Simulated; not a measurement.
# SrIr2: a trial structure relaxed

Where does SrIr2 go from the start given, MoSi2 (C11b) type (I4/mmm, No. 139)?

Method: DFT PBE, scalar-relativistic, plane waves, PAW.

1 further run of the same task is left out (it didn't finish).

### Step 1. Starting point

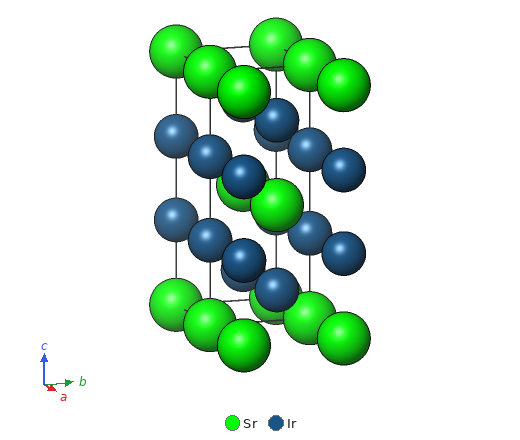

The starting structure, seen slightly off an axis (strontium green, iridium blue). 2×1×1 cells are drawn. Atoms on the faces are drawn again on the opposite ones. The cell drawn here is the conventional one.

Structure file:

```cif
data_structure
_symmetry_space_group_name_H-M 'P 1'
_symmetry_Int_Tables_number 1
_cell_length_a 5.1612
_cell_length_b 5.1612
_cell_length_c 5.1612
_cell_angle_alpha 138.639
_cell_angle_beta 138.639
_cell_angle_gamma 59.926
_cell_volume 59.42
loop_
_atom_site_label
_atom_site_type_symbol
_atom_site_fract_x
_atom_site_fract_y
_atom_site_fract_z
_atom_site_occupancy
Sr1 Sr 0.00000 0.00000 0.00000 1
Ir1 Ir 0.66500 0.66500 0.00000 1
Ir2 Ir 0.33500 0.33500 0.00000 1
```

### Step 2. A first look at the start

File input.yaml:

```yaml
crystal:
  lattice:
    - [-1.822732403, 1.822732403, 4.4713904262]
    - [1.822732403, -1.822732403, 4.4713904262]
    - [1.822732403, 1.822732403, -4.4713904262]
  atoms:
    - { symbol: Sr, position: [0.0, 0.0, 0.0] }
    - { symbol: Ir, position: [0.665, 0.665, 0.0] }
    - { symbol: Ir, position: [0.335, 0.335, 0.0] }
basis:
  ecutwfc: 420
kpoints:
  mp_grid: { grid: [8, 8, 8] }
hamiltonian:
  xc: pbe
scf:
  occupations: { method: gaussian, width: 0.1 }
  lower_state_search: "off"
output:
  forces: true
  stress: true
  eigenvalues: true
```

Command:

```sh
> dft run input.yaml --threads 1 --pin off --max-ram 2560MiB --backend cpu --events-out ev --progress --plain --runs-dir out
```

What it wrote, shortened:

```text
[...]
SCF converged after 6 iterations
Free energy (F): -27412.228193 eV
[...]
E sigma→0 (E₀):  -27412.214151 eV
Entropy (-TS):   -0.028085 eV (-9.362 meV/atom)
Fermi energy:    15.957172 eV
[...]
--- Forces (eV/Å), atoms counted from 1 ---
  atom   1  Sr     0.00000000     0.00000000     0.00000000
  atom   2  Ir     0.00000000    -0.00000000     1.50415295
  atom   3  Ir     0.00000000    -0.00000000    -1.50415295
[...]
--- Stress (GPa, compression-positive) ---
        1.384715       0.000000      -0.000000
        0.000000       1.384715      -0.000000
        0.000000       0.000000      -2.665435
  P = ⅓ Tr σ = 0.0347 GPa (0.347 kbar)
--- Band table (eV; the first three rows and the last of 59) ---
  k-point 0: bands = ["-75.2202", "-75.2062", "-32.2736", "-32.1330", "-32.1170", "-32.1170", "-32.0347", "-32.0347", "-17.5249", "0.0889", "0.4516", "0.4516", "9.4584", "12.7378", "13.6294", "13.7304", "14.0174", "14.0480", "14.5405", "14.5405", "14.8603", "14.8603", "16.0820", [...]
[...]
```

Wall time 5.9 s (1 thread of Intel Xeon Platinum 8259CL at 2.50GHz (Skylake/Cascade Lake), shared host); peak memory 0.42 GiB.

Read-out: pressure 0.0 GPa, largest force 1.50 eV/Å, gap on this mesh none (metal). With stress or forces this large, a rough relaxation on a coarse mesh goes ahead of the careful one.

### Step 3. A loose first relaxation

Edit input.yaml of step 2 so:

```diff
@@ -12,3 +12,3 @@
 kpoints:
-  mp_grid: { grid: [8, 8, 8] }
+  mp_grid: { grid: [6, 6, 6] }
 hamiltonian:
@@ -22 +22,6 @@
   eigenvalues: true
+relax:
+  adjacent_minimum: "off"
+  f_tol: 0.04
+  max_steps: 70
+  cell: { stress_tol: 0.4 }
```

Command:

```sh
> dft run input.yaml --threads 1 --pin off --max-ram 2560MiB --backend cpu --events-out ev --progress --plain --runs-dir out
```

What it wrote:

```text
Warning: RAYON_NUM_THREADS=1 ignored (pool sized by the plan → 1); use --threads N
basis.fft_grid_basis auto: the FFT boxes are laid along the combinations [[1, 0, 1], [0, 1, 1], [0, 0, 1]] of the cell's own vectors, 3.645, 3.645 and 5.161 Å long. The dense box has 25×25×36 points. Along the cell's own vectors, as sized, it would have 36×36×36, 2.07 times as many. Of the 16 symmetry operations that the crystal satisfies within crystal.symmetry.tolerance (time reversal apart; of a slab, those that keep its plane) the dense box along the cell's own vectors carries 16, and the one as laid loses 12 of those. basis.fft_grid_basis: typed keeps the cell's own vectors: state it where this run's energies or levels are differenced outside the engine with another run's, or held beside a run that keeps those vectors.
Engine: dft, x86_64-unknown-linux-gnu
Pseudopotentials: kind: paw
Pseudopotential: Sr, paw, valence charge 10, recommended cutoff 420 eV (normal), Sr.paw
Pseudopotential: Ir, paw, valence charge 17, recommended cutoff 420 eV (normal), Ir.paw
Functional definition: PBE
  parameter kappa = 0.804
  parameter beta = 0.06672455060314922
  exchange = pbe_x(kappa = kappa, mu = beta*pi^2/3)
  correlation = pbe_c(beta = beta)
Crystal: 3 atoms, lattice volume = 59.422 Å³
Basis set: ecut = 420 eV, 1171 PW (Γ), FFT grids on a1+a3, a2+a3, a3, exchange–correlation on 50×50×72 points (8 copies of the dense FFT grid, shifted against one another)
Bands: 27, of which v1, the nominal top of the filled ones, is band 22 counted from 1 (21 counted from 0)
Symmetry: 16 space group operations
Space group: I4/mmm (ITA 139), of the structure as read, at distance tolerance 3.9e-5 Å
k-points: 30 of 216
Non-local potential: Sr, projectors of the file, l = 0: 3, l = 1: 2, l = 2: 2
Non-local potential: Ir, projectors of the file, l = 0: 3, l = 1: 2, l = 2: 2, l = 3: 1
PAW form: soft (Blöchl's): semilocal exchange-correlation on the pseudo side does not see the compensation charge
PAW one-centre angular grid: Sr, 110 points (default); XC on 64 Gauss nodes
PAW one-centre angular grid: Ir, 590 points (default); XC on 64 Gauss nodes
Initial density: superposition of atomic densities (neutral atoms: chi_scale 0, normalization atom), corrected by the library's trained network
Initial wavefunctions: pseudopotential atomic-orbital guess
Functional: x = pbe(κ = 0.804, μ = 0.2195149727645171), c = pbe(β = 0.06672455060314922)
SCF iter   1: F=—  HF=-27412.232383 eV  |F-HF|=—  |Δ(HF+E_count)|=         —  Δρ=1.09e-2  dr2=2.00e-2  ethr=1.77e-3  ⟨swp⟩=7.0  Hψ=3859  notcnv=0
preconditioner: auto → Kerker (q_TF=auto, 2.595 Å⁻¹)  [metal: Δε(μ)=0.016 eV  Ē_g=8.086 eV  σ=0.100 eV  W_gap=0.09  n_scr=14 (ndim 8)  ℏωp=24.6 eV  f_vac=0.000  D(μ)=3.89/eV (n_scr^D=32)]
SCF iter   2: F=—  HF=-27412.234425 eV  |F-HF|=—  |Δ(HF+E_count)|=   2.04e-3  Δρ=5.57e-3  dr2=5.67e-3  ethr=4.54e-5  ⟨swp⟩=2.0  Hψ=1242  notcnv=0
SCF iter   3: F=—  HF=-27412.234240 eV  |F-HF|=—  |Δ(HF+E_count)|=   1.85e-4  Δρ=7.16e-4  dr2=3.56e-4  ethr=1.29e-5  ⟨swp⟩=2.5  Hψ=1132  notcnv=0
SCF iter   4: F=—  HF=-27412.234227 eV  |F-HF|=—  |Δ(HF+E_count)|=   1.26e-5  Δρ=2.86e-4  dr2=7.42e-5  ethr=8.10e-7  ⟨swp⟩=1.2  Hψ=816  notcnv=0
SCF iter   5: F=—  HF=-27412.234227 eV  |F-HF|=—  |Δ(HF+E_count)|=   3.72e-8  Δρ=6.27e-5  dr2=2.87e-6  ethr=1.69e-7  ⟨swp⟩=2.0  Hψ=1034  notcnv=0
SCF iter   6: F=-27412.234227 eV  HF=-27412.234227 eV  |F-HF|=6.50e-9  |Δ(HF+E_count)|=   1.87e-7  Δρ=1.27e-5  dr2=8.49e-8  ethr=2.27e-10  ⟨swp⟩=5.2  Hψ=4319  notcnv=0
SCF 1 converged in 6 iterations: F = -27412.234227 eV  dr2 = 8.49e-8
relax step   1: F+E_penalty+E_count = -27412.23422706 eV  Δ(F+E_penalty+E_count) = +0.000e0 eV  max|allowed force component| = 1.535e0 eV/Å  Δτ_max = 0.0000 Å  P = -0.136 GPa  Ω = 59.422 Å³  (6 SCF iters, dr2 threshold 1.00e-7 eV, accepted)
Crystal: 3 atoms, lattice volume = 59.212 Å³
Initial density: handed on by an earlier stage of this run
Initial wavefunctions: those handed on with the density
iter 1 solved again at ethr=9.69e-4 eV; its pass at ethr=3.10e-3 eV (dr2=4.26e-1 eV) is discarded
SCF iter   1: F=—  HF=-27412.895167 eV  |F-HF|=—  |Δ(HF+E_count)|=         —  Δρ=2.64e-2  dr2=4.28e-1  ethr=9.69e-4  ⟨swp⟩=1.0  Hψ=4310  notcnv=0
preconditioner: auto → Kerker (q_TF=auto, 2.597 Å⁻¹)  [metal: Δε(μ)=0.046 eV  Ē_g=8.287 eV  σ=0.100 eV  W_gap=0.25  n_scr=14 (ndim 8)  ℏωp=24.6 eV  f_vac=0.000  D(μ)=1.96/eV (n_scr^D=14)]
SCF iter   2: F=—  HF=-27412.813487 eV  |F-HF|=—  |Δ(HF+E_count)|=   8.17e-2  Δρ=1.37e-2  dr2=1.46e-1  ethr=9.69e-4  ⟨swp⟩=1.4  Hψ=824  notcnv=0
SCF iter   3: F=—  HF=-27412.777300 eV  |F-HF|=—  |Δ(HF+E_count)|=   3.62e-2  Δρ=2.49e-3  dr2=4.04e-3  ethr=3.32e-4  ⟨swp⟩=2.0  Hψ=1196  notcnv=0
SCF iter   4: F=—  HF=-27412.776943 eV  |F-HF|=—  |Δ(HF+E_count)|=   3.57e-4  Δρ=8.84e-4  dr2=5.14e-4  ethr=9.18e-6  ⟨swp⟩=2.8  Hψ=1376  notcnv=0
SCF iter   5: F=—  HF=-27412.776881 eV  |F-HF|=—  |Δ(HF+E_count)|=   6.19e-5  Δρ=4.20e-4  dr2=6.75e-5  ethr=1.17e-6  ⟨swp⟩=2.3  Hψ=1224  notcnv=0
SCF iter   6: F=—  HF=-27412.776871 eV  |F-HF|=—  |Δ(HF+E_count)|=   9.52e-6  Δρ=5.35e-5  dr2=1.74e-6  ethr=1.54e-7  ⟨swp⟩=2.9  Hψ=1473  notcnv=0
SCF iter   7: F=-27412.776872 eV  HF=-27412.776872 eV  |F-HF|=4.73e-9  |Δ(HF+E_count)|=   3.95e-7  Δρ=9.33e-6  dr2=4.95e-8  ethr=6.82e-10  ⟨swp⟩=7.3  Hψ=3632  notcnv=0
SCF 2 converged in 7 iterations: F = -27412.776872 eV  dr2 = 4.95e-8
relax step   2: F+E_penalty+E_count = -27412.77687179 eV  Δ(F+E_penalty+E_count) = -5.426e-1 eV  max|allowed force component| = 1.131e0 eV/Å  Δτ_max = 0.1953 Å  P = +2.193 GPa  Ω = 59.212 Å³  energy of the carried Pulay correction = +4.222e-5 eV  (7 SCF iters, dr2 threshold 3.00e-7 eV, accepted)
Crystal: 3 atoms, lattice volume = 59.524 Å³
iter 1 solved again at ethr=5.86e-4 eV; its pass at ethr=3.10e-3 eV (dr2=2.58e-1 eV) is discarded
SCF iter   1: F=—  HF=-27413.408672 eV  |F-HF|=—  |Δ(HF+E_count)|=         —  Δρ=2.95e-2  dr2=2.59e-1  ethr=5.86e-4  ⟨swp⟩=1.0  Hψ=4946  notcnv=0
preconditioner: auto → Kerker (q_TF=auto, 2.594 Å⁻¹)  [metal: Δε(μ)=0.002 eV  Ē_g=8.551 eV  σ=0.100 eV  W_gap=0.01  n_scr=14 (ndim 8)  ℏωp=24.5 eV  f_vac=0.000  D(μ)=6.01/eV (n_scr^D=78)]
SCF iter   2: F=—  HF=-27413.349922 eV  |F-HF|=—  |Δ(HF+E_count)|=   5.87e-2  Δρ=1.30e-2  dr2=6.06e-2  ethr=5.86e-4  ⟨swp⟩=1.4  Hψ=821  notcnv=0
SCF iter   3: F=—  HF=-27413.334881 eV  |F-HF|=—  |Δ(HF+E_count)|=   1.50e-2  Δρ=2.67e-3  dr2=5.15e-3  ethr=1.38e-4  ⟨swp⟩=2.1  Hψ=1324  notcnv=0
SCF iter   4: F=—  HF=-27413.334548 eV  |F-HF|=—  |Δ(HF+E_count)|=   3.33e-4  Δρ=6.97e-4  dr2=4.67e-4  ethr=1.17e-5  ⟨swp⟩=2.2  Hψ=1120  notcnv=0
SCF iter   5: F=—  HF=-27413.334549 eV  |F-HF|=—  |Δ(HF+E_count)|=   7.59e-7  Δρ=1.61e-4  dr2=2.21e-5  ethr=1.06e-6  ⟨swp⟩=2.4  Hψ=1148  notcnv=0
SCF iter   6: F=—  HF=-27413.334558 eV  |F-HF|=—  |Δ(HF+E_count)|=   9.44e-6  Δρ=5.67e-5  dr2=2.75e-6  ethr=5.03e-8  ⟨swp⟩=2.3  Hψ=1255  notcnv=0
SCF iter   7: F=-27413.334558 eV  HF=-27413.334558 eV  |F-HF|=3.29e-8  |Δ(HF+E_count)|=   1.16e-7  Δρ=1.43e-5  dr2=1.37e-7  ethr=6.82e-10  ⟨swp⟩=4.9  Hψ=3618  notcnv=0
SCF 3 converged in 7 iterations: F = -27413.334558 eV  dr2 = 1.37e-7
relax step   3: F+E_penalty+E_count = -27413.33455793 eV  Δ(F+E_penalty+E_count) = -5.577e-1 eV  max|allowed force component| = 5.261e-1 eV/Å  Δτ_max = 0.1952 Å  P = +9.008 GPa  Ω = 59.524 Å³  energy of the carried Pulay correction = -2.050e-5 eV  (7 SCF iters, dr2 threshold 3.00e-7 eV, accepted)
[... from here on, the SCF cycles and remarks between the steps are left out ...]
relax step   4: F+E_penalty+E_count = -27413.86297184 eV  Δ(F+E_penalty+E_count) = -5.284e-1 eV  max|allowed force component| = 2.297e-1 eV/Å  Δτ_max = 0.0934 Å  P = +7.698 GPa  Ω = 61.664 Å³  energy of the carried Pulay correction = -4.417e-4 eV  (6 SCF iters, dr2 threshold 3.00e-7 eV, accepted)
relax step   5: F+E_penalty+E_count = -27414.18270543 eV  Δ(F+E_penalty+E_count) = -3.197e-1 eV  max|allowed force component| = 5.234e-2 eV/Å  Δτ_max = 0.0121 Å  P = +3.574 GPa  Ω = 63.884 Å³  energy of the carried Pulay correction = -8.633e-4 eV  (6 SCF iters, dr2 threshold 3.00e-7 eV, accepted)
relax step   6: F+E_penalty+E_count = -27414.32775112 eV  Δ(F+E_penalty+E_count) = -1.450e-1 eV  max|allowed force component| = 6.127e-1 eV/Å  Δτ_max = 0.0360 Å  P = +1.459 GPa  Ω = 65.982 Å³  energy of the carried Pulay correction = -1.248e-3 eV  (6 SCF iters, dr2 threshold 3.00e-7 eV, accepted)
relax step   7: F+E_penalty+E_count = -27414.24293697 eV  Δ(F+E_penalty+E_count) = +8.481e-2 eV  max|allowed force component| = 1.173e0 eV/Å  Δτ_max = 0.0776 Å  P = -6.475 GPa  Ω = 68.797 Å³  energy of the carried Pulay correction = -1.745e-3 eV  (7 SCF iters, dr2 threshold 3.00e-7 eV, rejected (line search))
relax step   8: F+E_penalty+E_count = -27414.36709644 eV  Δ(F+E_penalty+E_count) = -3.935e-2 eV  max|allowed force component| = 5.306e-2 eV/Å  Δτ_max = 0.0277 Å  P = -0.024 GPa  Ω = 66.326 Å³  energy of the carried Pulay correction = -1.310e-3 eV  (9 SCF iters, accepted)
relax step   9: F+E_penalty+E_count = -27414.36730557 eV  Δ(F+E_penalty+E_count) = -2.091e-4 eV  max|allowed force component| = 1.909e-3 eV/Å  Δτ_max = 0.0026 Å  P = +0.044 GPa  Ω = 66.360 Å³  energy of the carried Pulay correction = -1.316e-3 eV  (6 SCF iters, dr2 threshold 1.76e-7 eV, accepted)
relax step  10: F+E_penalty+E_count = -27414.40588701 eV  Δ(F+E_penalty+E_count) = -3.858e-2 eV  max|allowed force component| = 1.658e-3 eV/Å  Δτ_max = 0.0000 Å  P = +1.087 GPa  Ω = 66.360 Å³  stress off target by 2.65e0 GPa  SCF on the basis re-selected at this cell (its energy is not comparable with the rows above)  (6 SCF iters)
relax step  11: F+E_penalty+E_count = -27414.41336142 eV  Δ(F+E_penalty+E_count) = -7.474e-3 eV  max|allowed force component| = 3.103e-2 eV/Å  Δτ_max = 0.0029 Å  P = +0.238 GPa  Ω = 67.058 Å³  energy of the carried Pulay correction = -1.293e-4 eV  (6 SCF iters, dr2 threshold 3.00e-7 eV, accepted)
relax step  12: F+E_penalty+E_count = -27414.41437036 eV  Δ(F+E_penalty+E_count) = -1.009e-3 eV  max|allowed force component| = 7.373e-3 eV/Å  Δτ_max = 0.0020 Å  P = -0.051 GPa  Ω = 67.278 Å³  energy of the carried Pulay correction = -1.613e-4 eV  (6 SCF iters, dr2 threshold 3.00e-7 eV, accepted)
iter 1 solved again at ethr=2.67e-6 eV; its pass at ethr=3.10e-3 eV (dr2=1.17e-3 eV) is discarded
SCF iter   1: F=—  HF=-27414.414458 eV  |F-HF|=—  |Δ(HF+E_count)|=         —  Δρ=1.08e-4  dr2=2.34e-7  ethr=2.67e-6  ⟨swp⟩=3.0  Hψ=6007  notcnv=0
eigensolver tolerance schedule: the retry pair's looser diagonalisation over-reported the residual by 5012.66 of it (diagonalisation noise at an unbounded share of the residual, at the tolerance the schedule requests for it); recorded, not acted on — ethr = c·dr2/N_el stays at c = 1.0e-1
preconditioner: auto → Kerker (q_TF=auto, 2.542 Å⁻¹)  [metal: Δε(μ)=0.028 eV  Ē_g=8.331 eV  σ=0.100 eV  W_gap=0.15  n_scr=24 (ndim 8)  ℏωp=23.1 eV  f_vac=0.000  D(μ)=4.94/eV (n_scr^D=54)]
SCF iter   2: F=—  HF=-27414.414497 eV  |F-HF|=—  |Δ(HF+E_count)|=   3.93e-5  Δρ=5.51e-5  dr2=6.28e-8  ethr=5.32e-10  ⟨swp⟩=3.4  Hψ=1747  notcnv=0
iter 3 did not close the SCF: its close was put off for the readings that it lacked (scf_convergence_deferred on its scf_iter line)
SCF iter   3: F=-27414.414512 eV  HF=-27414.414512 eV  |F-HF|=7.26e-9  |Δ(HF+E_count)|=   1.50e-5  Δρ=2.07e-6  dr2=1.57e-9  ethr=1.43e-10  ⟨swp⟩=2.8  Hψ=1501  notcnv=0
iter 4 did not close the SCF: its close was put off for the readings that it lacked (scf_convergence_deferred on its scf_iter line)
SCF iter   4: F=-27414.414512 eV  HF=-27414.414512 eV  |F-HF|=2.69e-10  |Δ(HF+E_count)|=   7.71e-9  Δρ=5.78e-7  dr2=5.01e-10  ethr=3.57e-12  ⟨swp⟩=2.6  Hψ=1253  notcnv=0
iter 5 did not close the SCF: its close was put off for the readings that it lacked (scf_convergence_deferred on its scf_iter line)
SCF iter   5: F=-27414.414512 eV  HF=-27414.414512 eV  |F-HF|=5.09e-11  |Δ(HF+E_count)|=  6.55e-11  Δρ=2.37e-7  dr2=1.02e-10  ethr=1.14e-12  ⟨swp⟩=2.4  Hψ=1198  notcnv=0
SCF iter   6: F=-27414.414512 eV  HF=-27414.414512 eV  |F-HF|=7.28e-12  |Δ(HF+E_count)|=  1.46e-11  Δρ=1.19e-7  dr2=7.77e-12  ethr=1.00e-12  ⟨swp⟩=2.7  Hψ=2213  notcnv=0
SCF 13 converged in 6 iterations: F = -27414.414512 eV  dr2 = 7.77e-12
relax step  13: F+E_penalty+E_count = -27414.41451181 eV  Δ(F+E_penalty+E_count) = -1.415e-4 eV  max|allowed force component| = 7.338e-3 eV/Å  Δτ_max = 0.0000 Å  P = -0.060 GPa  Ω = 67.278 Å³  stress off target by 8.01e-2 GPa  SCF on the basis re-selected at this cell (its energy is not comparable with the rows above)  (6 SCF iters)
basis re-selected at this cell: Δ(F+E_penalty+E_count) = -1.415e-4 eV, ΔP = -0.009 GPa vs the last step (what re-selecting the basis moved, of the pressure what is left beyond the Pulay correction that the steps carried, after the strain that the cell walked since its last selection, with what the two solves' SCF thresholds leave and, on support functions, any second-order correction that the steps lacked; it is no measure of the basis error at this ecutwfc). This SCF's stress stands 8.01e-2 GPa from its target on what of the cell is left free (relax.cell.stress_tol is 4.00e-1 GPa) and its largest allowed force component is 7.34e-3 eV/Å (relax.f_tol is 4.00e-2 eV/Å): within both
SCF converged after 6 iterations
Free energy (F): -27414.414512 eV
Harris-Foulkes:  -27414.414512 eV  (|F-HF|=7.28e-12)
Internal energy: -27414.389828 eV  (E = F + TS)
E sigma→0 (E₀):  -27414.402170 eV
Entropy (-TS):   -0.024684 eV (-8.228 meV/atom)
Fermi energy:    14.524530 eV
--- Per-component energies (eV) ---
  E_band       = -540.601822
  E_kinetic    = 1489.294382
  E_local      = -4808.738030  (includes V_loc(G=0)·N_el)
  E_nonlocal   = 351.515661
  E_hartree    = 1846.370377
  E_xc         = -707.269092
  E_vxc        = -759.440722  (∫ρ·V_xc dr)
  E_paw        = -21142.415264  (= ΣΔE_a)
  E_vpaw       = -505.974165  (= ΣTr[D̂ρ^β])
  E_aug_tail   = 0.000127  (compensation charges beyond the density's cutoff)
  E_ewald      = -4443.147988
  E_smearing   = -0.024684  (= −TS)
  E_closure    = 0.000000  (closes the sum)
  Σ components = -27414.414512   (vs F -27414.414512, Δ=0.00e0)
--- Forces (eV/Å), atoms counted from 1 ---
  atom   1  Sr    -0.00000000     0.00000000     0.00000000
  atom   2  Ir     0.00000000     0.00000000    -0.00733835
  atom   3  Ir     0.00000000     0.00000000     0.00733835
  max |Σ_I F_I| component: 6.51e-18 eV/Å
--- Stress (GPa, compression-positive) ---
       -0.080122       0.000000       0.000000
        0.000000      -0.080122      -0.000000
        0.000000      -0.000000      -0.020578
  P = ⅓ Tr σ = -0.0603 GPa (-0.603 kbar)
--- Band table (eV; the first three rows and the last of 30) ---
  k-point 0: bands = ["-77.2248", "-77.1332", "-34.4658", "-34.4658", "-33.8911", "-33.8752", "-33.8752", "-33.8321", "-20.7460", "-2.7685", "-2.5763", "-2.5763", "6.9154", "8.8956", "9.6698", "11.0880", "12.1095", "12.1095", "12.8020", "13.8376", "13.8376", "15.0224", "15.1485", "15.1934", "16.7562", "17.2719", "18.7453"]
  k-point 1: bands = ["-77.2132", "-77.1445", "-34.4883", "-34.3216", "-34.0756", "-33.8688", "-33.8614", "-33.8121", "-20.7193", "-2.7345", "-2.7310", "-2.7157", "7.8136", "9.5707", "9.9622", "11.1708", "11.5441", "11.6799", "13.2494", "13.2615", "13.8823", "15.0484", "15.3437", "15.7533", "16.3184", "17.2218", "17.7876"]
  k-point 2: bands = ["-77.1900", "-77.1671", "-34.5331", "-34.4002", "-34.0246", "-33.8409", "-33.8337", "-33.8266", "-20.6663", "-2.9957", "-2.9822", "-2.6577", "9.2518", "10.0741", "11.1388", "11.3944", "11.5351", "11.8549", "12.1891", "13.2196", "13.9140", "14.2257", "14.5023", "16.0886", "16.0995", "17.5395", "19.2848"]
  k-point 29: bands = ["-77.2248", "-77.1332", "-34.4659", "-34.4659", "-33.8914", "-33.8751", "-33.8751", "-33.8320", "-20.7435", "-2.8292", "-2.5723", "-2.5723", "7.4299", "8.8646", "9.6742", "11.6251", "11.9214", "11.9214", "12.0180", "12.4784", "13.8137", "13.8137", "15.4002", "16.4932", "17.2382", "18.9404", "21.0701"]
--- Relaxed structure (11 steps of the walk, 10 accepted, 2 SCFs on fresh bases) ---
  F+E_penalty+E_count = -27414.41451181 eV   max|allowed force component| = 7.338e-3 eV/Å   (the final SCF, on the basis selected at the relaxed cell)
  cell:  # Å, volume = 67.2778 Å³
    - [-1.766588665350966, 1.766588665350966, 5.389407735365042]
    - [1.766588665350966, -1.766588665350966, 5.389407735365042]
    - [1.766588665350966, 1.766588665350966, -5.389407735365042]
  atoms:
    - { symbol: Sr, position: [5.819409548131511e-18, 5.819409548131511e-18, 1.0731265854213742e-34] }
    - { symbol: Ir, position: [0.7217853195573057, 0.7217853195573057, -1.9866308704762414e-35] }
    - { symbol: Ir, position: [0.2782146804426944, 0.2782146804426944, -3.376984596669138e-35] }
```

Run time: 50 s. Hardware: 1 thread of Intel Xeon Platinum 8259CL at 2.50GHz (Skylake/Cascade Lake), shared host; peak memory 0.42 GiB.

Relaxation path:

```
step  energy from step 1 (eV/cell)  largest force component (eV/Å)  pressure (GPa)  volume (Å³)
   1                        0.0000                          1.5354           -0.14        59.42
   2                       -0.5426                          1.1313            2.19        59.21
   3                       -1.1003                          0.5261            9.01        59.52
   4                       -1.6287                          0.2297            7.70        61.66
   5                       -1.9485                          0.0523            3.57        63.88
   6                       -2.0935                          0.6127            1.46        65.98
   7                       -2.0087                          1.1727           -6.47        68.80
   8                       -2.1329                          0.0531           -0.02        66.33
   9                       -2.1331                          0.0019            0.04        66.36
  10                       -2.1717                          0.0017            1.09        66.36
  11                       -2.1791                          0.0310            0.24        67.06
  12                       -2.1801                          0.0074           -0.05        67.28
  13                       -2.1803                          0.0073           -0.06        67.28
```

Step 1 is the start. Steps 10, 13 each repeat the geometry before them on a plane-wave basis chosen anew, so the energy can jump there without any move. Step 7 was tried and not accepted.

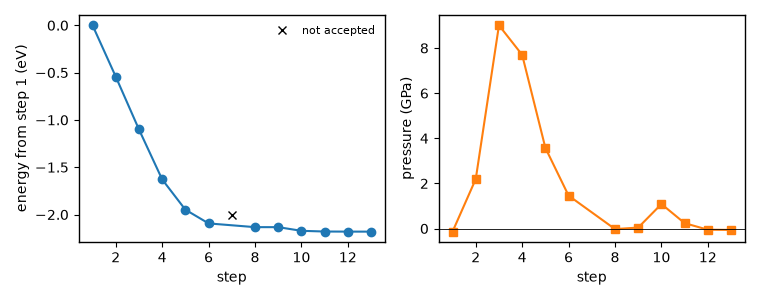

Energy and pressure along the relaxation.

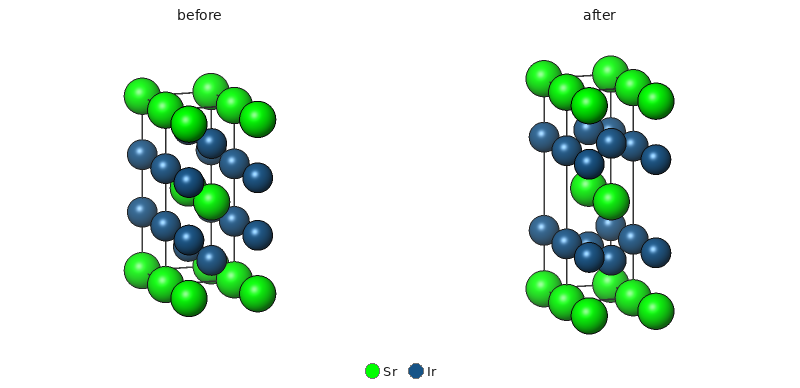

The structure before (left) and after (right) the relaxation, drawn at the same scale.

Lengths and angles in the start's conventional setting:

|  | before | after | change |
| --- | --- | --- | --- |
| a (Å) | 3.645 | 3.533 | -3.1 % |
| b (Å) | 3.645 | 3.533 | -3.1 % |
| c (Å) | 8.943 | 10.779 | +20.5 % |
| volume (Å³/atom) | 19.81 | 22.43 | +13.2 % |
| shortest distance (Å) | 2.951 | 2.571 | -12.9 % |
| space group (0.01 Å) | I4/mmm | I4/mmm | same |

Forces and stress were held to the start's 16 operations: a distortion of lower symmetry was not tested.

(Continued in part 2 of 2.)
